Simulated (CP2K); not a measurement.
**Near-edge X-ray absorption of ketene by TDDFT**

Where do the core excitations of ketene lie (O K and C K edges), and which settings decide that?

Main program and level: CP2K 2026.2; linear-response TDDFT with core-valence separation, all-electron GAPW.

## Step 1: Starting point

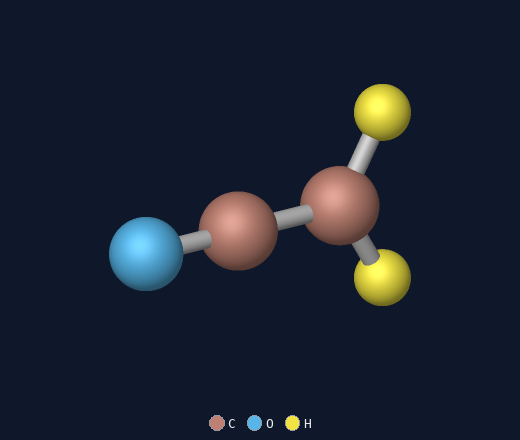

The cell as given, tilted (carbon pink, oxygen blue, hydrogen yellow).

Bond lengths: C1–C2 1.295 Å, C2–O3 1.174 Å, C1–H4 1.081 Å, C1–H5 1.082 Å. Angles: C1–C2–O3 180.0°, C2–C1–H4 120.2°, C2–C1–H5 120.2°, H4–C1–H5 119.6°.

## Step 2: Geometry

The start structure is a rough guess, built from the bonding pattern.

Contents of run.inp:

```
&GLOBAL
  PROJECT mol
  RUN_TYPE GEO_OPT
  PRINT_LEVEL LOW
  PREFERRED_DIAG_LIBRARY SCALAPACK
&END GLOBAL
&MOTION
  &GEO_OPT
    OPTIMIZER BFGS
    MAX_ITER 60
    MAX_FORCE 6.0E-4
    MAX_DR 6.0E-3
    RMS_DR 3.0E-3
  &END GEO_OPT
&END MOTION
&FORCE_EVAL
  &DFT
    BASIS_SET_FILE_NAME BASIS_MOLOPT_UZH
    POTENTIAL_FILE_NAME POTENTIAL_UZH
    CHARGE 0
    &MGRID
      CUTOFF 320
      REL_CUTOFF 40
    &END MGRID
    &SCF
      EPS_SCF 1.0E-6
      MAX_SCF 60
    &END SCF
    &XC
      &XC_FUNCTIONAL PBE
      &END XC_FUNCTIONAL
    &END XC
  &END DFT
  &SUBSYS
    &CELL
      ABC 11 11 11
      PERIODIC XYZ
    &END CELL
    &TOPOLOGY
      &CENTER_COORDINATES
      &END CENTER_COORDINATES
    &END TOPOLOGY
    &COORD
      C    -0.532300    0.016900   -0.055600
      C     0.755500   -0.024000    0.079000
      O     1.923000   -0.061000    0.201000
      H    -1.042500    0.968200   -0.121600
      H    -1.103700   -0.900200   -0.102700
    &END COORD
    &KIND C
      BASIS_SET TZV2P-MOLOPT-PBE-GTH-q4
      POTENTIAL GTH-PBE-q4
    &END KIND
    &KIND O
      BASIS_SET TZV2P-MOLOPT-PBE-GTH-q6
      POTENTIAL GTH-PBE-q6
    &END KIND
    &KIND H
      BASIS_SET TZV2P-MOLOPT-PBE-GTH-q1
      POTENTIAL GTH-PBE-q1
    &END KIND
  &END SUBSYS
&END FORCE_EVAL
```

Command:

```sh
OMP_NUM_THREADS=2 cp2k.psmp -i run.inp -o run.out
```

Numbers of over 12 decimals in the logs are rounded to 6 here.

What it wrote:

```text
 [... set-up and first SCF ...]
    15 DIIS/Diag.  0.81E-06    0.8     0.00000081       -28.5472290352 -1.00E-11
  *** SCF run converged in    15 steps ***
  Electronic density on regular grids:        -16.0000000035       -0.0000000035
  Core density on regular grids:               15.9999999991       -0.0000000009
  Total charge density on r-space grids:       -0.0000000044
  Total charge density g-space grids:          -0.0000000044
  Overlap energy of the core charge distribution:               4.03435e-06
[...]
Total charge density on r-space grids:        0.0000000894
  Total charge density g-space grids:           0.0000000894
  Overlap energy of the core charge distribution:               3.10053e-06
  Self energy of the core charge distribution:                -71.017707
  Core Hamiltonian energy:                                     21.012468
  Hartree energy:                                              29.053536
  Exchange-correlation energy:                                 -7.596372
  Total energy:                                               -28.548072
 ENERGY| Total FORCE_EVAL ( QS ) energy [hartree]            -28.548072
```

The job ended after 83 s (2 threads of Arm Neoverse V1, shared host; peak memory 0.73 GiB).

The optimisation converged. Bond lengths (Å): C1–C2 1.316, C2–O3 1.177, C–H 1.087.

## Step 3: O K edge, PBEh(45%), aug-cc-pVTZ

One atom of each bonding pattern is excited: O3 (bonded to C).

Contents of run.inp:

```
&GLOBAL
  PROJECT mol
  RUN_TYPE ENERGY
  PRINT_LEVEL LOW
  PREFERRED_DIAG_LIBRARY SCALAPACK
&END GLOBAL
&FORCE_EVAL
  &DFT
    BASIS_SET_FILE_NAME EMSL_BASIS_SETS
    POTENTIAL_FILE_NAME POTENTIAL
    AUTO_BASIS RI_XAS MEDIUM
    CHARGE 0
    &MGRID
      CUTOFF 300
      REL_CUTOFF 50
      NGRIDS 5
    &END MGRID
    &QS
      METHOD GAPW
    &END QS
    &POISSON
      PERIODIC NONE
      PSOLVER WAVELET
    &END POISSON
    &SCF
      SCF_GUESS ATOMIC
      EPS_SCF 1.0E-07
      MAX_SCF 60
    &END SCF
    &XC
      &XC_FUNCTIONAL
        &HYB_GGA_XC_PBEH
          _BETA 0.45
        &END HYB_GGA_XC_PBEH
      &END XC_FUNCTIONAL
      &HF
        FRACTION 0.45
        &MEMORY
          MAX_MEMORY 3000
        &END MEMORY
      &END HF
    &END XC
    &XAS_TDP
      &DONOR_STATES
        DEFINE_EXCITED BY_INDEX
        ATOM_LIST 3
        STATE_TYPES 1s
        N_SEARCH 3
        LOCALIZE
      &END DONOR_STATES
      TAMM_DANCOFF T
      N_EXCITED 30
      GRID O 150 200
      &KERNEL
        RI_REGION 3
        &XC_FUNCTIONAL
          &HYB_GGA_XC_PBEH
            _BETA 0.45
          &END HYB_GGA_XC_PBEH
        &END XC_FUNCTIONAL
        &EXACT_EXCHANGE
          FRACTION 0.45
        &END EXACT_EXCHANGE
      &END KERNEL
    &END XAS_TDP
    &LOCALIZE
    &END LOCALIZE
  &END DFT
  &SUBSYS
    &CELL
      ABC 12 12 12
      PERIODIC NONE
    &END CELL
    &TOPOLOGY
      &CENTER_COORDINATES
      &END CENTER_COORDINATES
    &END TOPOLOGY
    &COORD
      C    -0.542837    0.017632   -0.059572
      C     0.764556   -0.023684    0.085684
      O     1.934104   -0.061362    0.213738
      H    -1.048217    0.977023   -0.129503
      H    -1.107607   -0.909609   -0.110348
    &END COORD
    &KIND C
      BASIS_SET aug-cc-pVTZ
      POTENTIAL ALL
    &END KIND
    &KIND O
      BASIS_SET aug-cc-pVTZ
      POTENTIAL ALL
    &END KIND
    &KIND H
      BASIS_SET aug-cc-pVTZ
      POTENTIAL ALL
    &END KIND
  &END SUBSYS
&END FORCE_EVAL
```

What it wrote:

```text
[banner, memory and clock lines left out]
 [... set-up lines ...]
 [... banner ...]
 TOTAL NUMBERS AND MAXIMUM NUMBERS
  Total number of            - Atomic kinds:                                   3
                             - Atoms:                                          5
                             - Shell sets:                                    57
                             - Shells:                                        60
                             - Primitive Cartesian functions:                 88
                             - Cartesian basis functions:                    215
                             - Spherical basis functions:                    184
  Maximum angular momentum of the orbital basis functions:                     3
 SCF PARAMETERS         Density guess:                                    ATOMIC
                        max_scf:                                              60
                        max_scf_history:                                       0
                        max_diis:                                              4
                        eps_scf:                                        1.00E-07
                        eps_scf_history:                                0.00E+00
                        eps_diis:                                       1.00E-01
                        eps_eigval:                                     1.00E-05
                        level_shift [a.u.]:                             0.000000
                        Mixing method:                           DIRECT_P_MIXING
                        No outer SCF
 Extrapolation method: initial_guess
 Number of electrons:                                                         22
 Number of occupied orbitals:                                                 11
 Number of molecular orbitals:                                                11
 Number of orbital functions:                                                184
 Number of independent orbital functions:                                    184
 SCF WAVEFUNCTION OPTIMIZATION
  Step     Update method      Time    Convergence         Total energy    Change
     1 P_Mix/Diag. 0.40E+00   13.3     0.30300153      -153.0150002628 -1.53E+02
     2 P_Mix/Diag. 0.40E+00    2.5     0.16808499      -152.7169725541  2.98E-01
     3 P_Mix/Diag. 0.40E+00    2.5     0.11122638      -152.5912827360  1.26E-01
     4 P_Mix/Diag. 0.40E+00    2.5     0.07308045      -152.5364027925  5.49E-02
     5 DIIS/Diag.  0.68E-02    2.5     0.05057152      -152.5111325161  2.53E-02
     6 DIIS/Diag.  0.80E-02    2.4     0.00597234      -152.4845424072  2.66E-02
     7 DIIS/Diag.  0.25E-01    2.4     0.00801890      -152.4839791894  5.63E-04
     8 DIIS/Diag.  0.24E-02    2.4     0.00120623      -152.4846072842 -6.28E-04
     9 DIIS/Diag.  0.48E-03    2.4     0.00025524      -152.4846142970 -7.01E-06
    10 DIIS/Diag.  0.69E-04    2.5     0.00002058      -152.4846146680 -3.71E-07
    11 DIIS/Diag.  0.35E-04    2.4     0.00000956      -152.4846146722 -4.16E-09
    12 DIIS/Diag.  0.32E-04    2.4     0.00000436      -152.4846146724 -2.56E-10
    13 DIIS/Diag.  0.11E-04    2.4     0.00000233      -152.4846146727 -2.41E-10
    14 DIIS/Diag.  0.85E-06    2.4     0.00000032      -152.4846146727 -3.63E-11
    15 DIIS/Diag.  0.83E-06    2.4     0.00000015      -152.4846146727 -9.09E-13
    16 DIIS/Diag.  0.14E-06    2.4     0.00000003      -152.4846146727 -1.42E-13
  *** SCF run converged in    16 steps ***
  Electronic density on regular grids:        -16.4386746062        5.5613253938
  Core density on regular grids:               22.0000000000       -0.0000000000
  Hard and soft densities (Lebedev):         -125.6612448409     -120.0999199515
  Total Rho_soft + Rho1_hard - Rho1_soft      -21.9999994956
  Total charge density (r-space):               0.0000005044
  Total Rho_soft + Rho0_soft (g-space):         0.0000004166
  Overlap energy of the core charge distribution:               1.28977e-05
  Self energy of the core charge distribution:               -133.956561
  Core Hamiltonian energy:                                    -20.341623
  Hartree energy:                                              45.419492
  Exchange-correlation energy:                                 -4.615670
  Hartree-Fock Exchange energy:                                -8.643242
  GAPW| Exc from hard and soft atomic rho1:                    -6.658527
  GAPW| local Eh = 1 center integrals:                        -23.688496
  Total energy:                                              -152.484615
  !===========================================================================!
  !                              XAS TDP                                      !
  !    Starting TDDFPT driven X-rays absorption spectroscopy calculations     !
  !===========================================================================!
  # Create and initialize the XAS_TDP environment
 LOCALIZE| The spread relative to a set of orbitals is computed
 LOCALIZE| Orbitals to be localized: Those with index between          1 and        3
 LOCALIZE| Spread defined by the Berry phase operator
 LOCALIZE| Optimal unitary transformation generated by Jacobi algorithm
  XAS_TDP| Reference calculation: Restricted Closed-Shell Kohn-Sham
  XAS_TDP| Tamm-Dancoff Approximation (TDA): On
  XAS_TDP| Transition Dipole Representation: VELOCITY
  XAS_TDP| EPS_PGF_XAS: 1.0E-05 (= EPS_PGF_ORB)
  XAS_TDP| EPS_FILTER: 1.0E-10
  XAS_TDP| Radial Grid(s) Info: Kind,  na,  nr
                                   O, 150, 200
  XAS_TDP| RI Region's Radius:  3.00 Ang
  XAS_TDP| XC Kernel Functional(s) used for the kernel:
 [... set-up lines ...]
  XAS_TDP| Exact Exchange Kernel: Yes
  EXACT_EXCHANGE| Scale: 0.450
  EXACT_EXCHANGE| Potential : Coulomb
  EXACT_EXCHANGE| EPS_SCREENING: 1.0E-08
  XAS_TDP| Overlap matrix occupation:  1.00
  # Localizing core orbitals for better identification
    Spread Functional     sum_in -w_i ln(|z_in|^2)    sum_in w_i(1-|z_in|^2)
                          sum_in w_i(1-|z_in|^2)/n
    Initial Spread (Berry) :                 0.2511364332        0.2508501856
                                             0.0836167285
    Localization by iterative Jacobi rotation
    Localization  for spin   1 converged in      1 iterations
    Spread Functional     sum_in -w_i ln(|z_in|^2)    sum_in w_i(1-|z_in|^2)
                          sum_in w_i(1-|z_in|^2)/n
    Total Spread (Berry) :                   0.2508108844        0.2505254611
                                             0.0835084870
  # Diagonalize localized MOs wrt the KS matrix in the subspace of each excited
    atom for better donor state identification.
  # Assign the relevant subset of the    3  lowest energy MOs to excited atoms
                    Associated    Associated        Distance to   MO spread (Ang^2)
  Spin  MO index    atom index     atom kind    MO center (Ang)   -w_i ln(|z_ij|^2)
     1         1             3             O          1.668E-04           1.499E-02
  # Integrating the xc kernel on the atomic grids ...
      Excited atom, natoms in RI_REGION:
                 3                    3
  # Computing the RI 3-center Coulomb integrals ...
  # Computing the RI 3-center Exchange integrals for batch    1(/   1) of 1 atoms of kind: O
  # Start of calculations for donor state of type 1s for atom   3 of kind O
    The following localized MO(s) have been associated with the donor state(s)
    based on the overlap with the components of a minimal STO basis:
                                             Spin   MO index     overlap(sum)
                                                1          1          1.00044
    The next best overlap for spin 1 is 0.00000 for MO with index    1
    Mulliken population analysis retricted to the associated MO(s) yields:
                                                  Spin  MO index     charge
                                                     1         1      1.001
    Calculations done:
    First singlet XAS excitation energy (eV):                527.851344
  !===========================================================================!
  !     End of TDDFPT driven X-rays absorption spectroscopy calculations      !
  !===========================================================================!
 ENERGY| Total FORCE_EVAL ( QS ) energy [hartree]           -152.484615
```

Run time: 57 s. Hardware: 2 threads; peak memory 1.9 GiB.

184 basis functions. The leading line of an atom is its first one with 35 % of the strongest within 2.5 eV of its lowest line over the strength cut. The first lines with a strength over 0.0015, states within 0.01 eV together:

```
            atom  energy (eV)  states  strength, one atom
O3 (bonded to C)       527.85       1              0.0432
                       531.54       1              0.0272
                       532.42       1              0.0019
                       534.27       1              0.0019
                       534.76       1              0.0085
                       536.75       1              0.0029
                       537.33       2              0.0102
```

On this uncorrected scale the thresholds (GW2X ionisation energy less its shift, from the run below) lie at O3 534.6 eV; lines above them are discretised continuum.

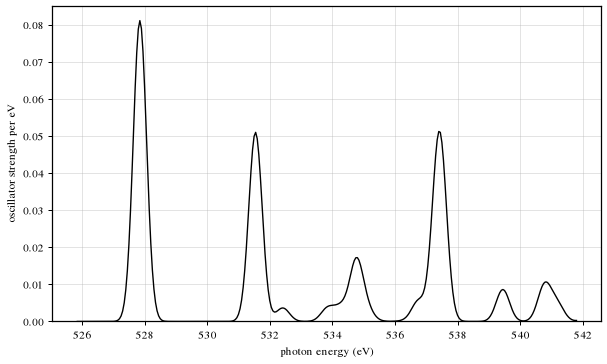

The O K spectrum of all atoms, Gaussian full width 0.5 eV.

## Step 4: GW2X correction, O K edge

Changed: GW2X switched on. The orbitals of the earlier run with this functional and basis are copied in, so most of the SCF is skipped.

run.inp: that of step 3 with these lines changed.

```diff
@@ -25,3 +25,3 @@
     &SCF
-      SCF_GUESS ATOMIC
+      SCF_GUESS RESTART
       EPS_SCF 1.0E-07
@@ -64,2 +64,4 @@
       &END KERNEL
+      &GW2X
+      &END GW2X
     &END XAS_TDP
```

What it wrote:

```text
 [... SCF ...]
 Total energy:                                              -152.484615
 [...]
  # Start of calculations for donor state of type 1s for atom   3 of kind O
    The following localized MO(s) have been associated with the donor state(s)
    based on the overlap with the components of a minimal STO basis:
                                             Spin   MO index     overlap(sum)
                                                1          1          1.00044
    The next best overlap for spin 1 is 0.00000 for MO with index    1
    Mulliken population analysis retricted to the associated MO(s) yields:
                                                  Spin  MO index     charge
                                                     1         1      1.001
    - GW2X correction for donor MO with spin  1 and MO index    1:
                             iteration                convergence (eV)
                                     1                       16.862543
                                     2                        6.329063
                                     3                        0.279115
                                     4                       -0.013640
                                     5                       -0.000197
      Final GW2X shift for this donor MO (eV):   3.053209
    Calculations done:
    First singlet XAS excitation energy (eV):                530.904551
    Ionization potentials for XPS (GW2X):                    537.628521
  !===========================================================================!
  !     End of TDDFPT driven X-rays absorption spectroscopy calculations      !
  !===========================================================================!
 ENERGY| Total FORCE_EVAL ( QS ) energy [hartree]           -151.774380
```

The job ended after 22 s (2 threads; peak memory 2 GiB; 37 s of CPU time).

The closing ENERGY line (-151.774 Ha) differs from the SCF total energy (-152.485 Ha); it is printed after the GW2X step and isn't used here.

Against PBEh(45%) in aug-cc-pVTZ, the leading line moves by +3.05 eV, to 530.90 eV.

```csv
atom,GW2X shift (eV),core ionisation energy (eV),leading line (eV),term value (eV)
O3,3.05,537.63,530.90,6.73
```

## Step 5: C K edge, PBEh(45%), aug-cc-pVTZ

One atom of each bonding pattern is excited: C1 (bonded to C and 2 H) and C2 (bonded to C and O).

run.inp: that of step 4 with these lines changed.

```diff
@@ -45,4 +45,4 @@
         DEFINE_EXCITED BY_INDEX
-        ATOM_LIST 3
-        STATE_TYPES 1s
+        ATOM_LIST 1 2
+        STATE_TYPES 1s 1s
         N_SEARCH 3
@@ -52,3 +52,3 @@
       N_EXCITED 30
-      GRID O 150 200
+      GRID C 150 200
       &KERNEL
@@ -64,4 +64,2 @@
       &END KERNEL
-      &GW2X
-      &END GW2X
     &END XAS_TDP
```

What it wrote:

```text
 [... SCF ...]
 Total energy:                                              -152.484615
 [...]
  # Start of calculations for donor state of type 1s for atom   1 of kind C
    The following localized MO(s) have been associated with the donor state(s)
    based on the overlap with the components of a minimal STO basis:
                                             Spin   MO index     overlap(sum)
                                                1          3          1.01033
[...]
Mulliken population analysis retricted to the associated MO(s) yields:
                                                  Spin  MO index     charge
                                                     1         2      1.013
    Calculations done:
    First singlet XAS excitation energy (eV):                281.870109
  !===========================================================================!
  !     End of TDDFPT driven X-rays absorption spectroscopy calculations      !
  !===========================================================================!
 ENERGY| Total FORCE_EVAL ( QS ) energy [hartree]           -152.484615
```

The job ended after 26 s (2 threads; peak memory 1.9 GiB; 45 s of CPU time).

184 basis functions. The leading line of an atom is its first one with 35 % of the strongest within 2.5 eV of its lowest line over the strength cut. The first lines with a strength over 0.0015, states within 0.01 eV together:

```csv
atom,energy (eV),states,"strength, one atom"
C1 (bonded to C and 2 H),282.77,1,0.0371
,284.71,1,0.0166
,285.03,1,0.0094
,285.36,1,0.0094
,286.01,1,0.0092
,286.61,1,0.0031
,286.77,1,0.0027
C2 (bonded to C and O),281.87,1,0.0778
,284.79,1,0.0746
,289.80,1,0.0032
,290.21,1,0.0017
,292.60,1,0.0040
,293.59,1,0.0132
,294.09,1,0.0025
```

On this uncorrected scale the thresholds (GW2X ionisation energy less its shift, from the run below) lie at C1 286.1 and C2 289.5 eV; lines above them are discretised continuum.

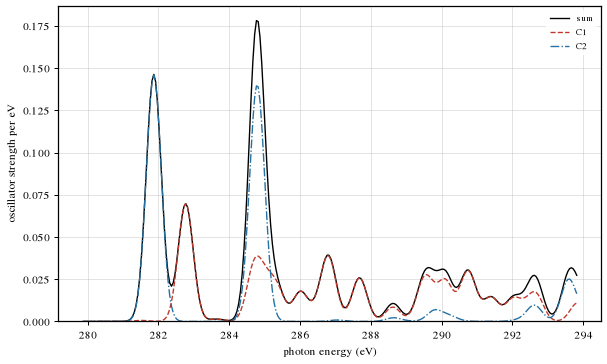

The C K spectrum of all atoms, Gaussian full width 0.5 eV.

[end of part 1 of 2]

[Banner, clock and machine lines of the logs are left out without a mark of their own.]

[Logs are printed without paths, hosts, clocks, repeated set-up lines and the standing remarks that a program may print on its own settings, such as how far it seeks lower states.]

[Hosts, paths, dates, database ids (printed as entryN), source tags and the programs' standing remarks are cut or masked in the printed files.]
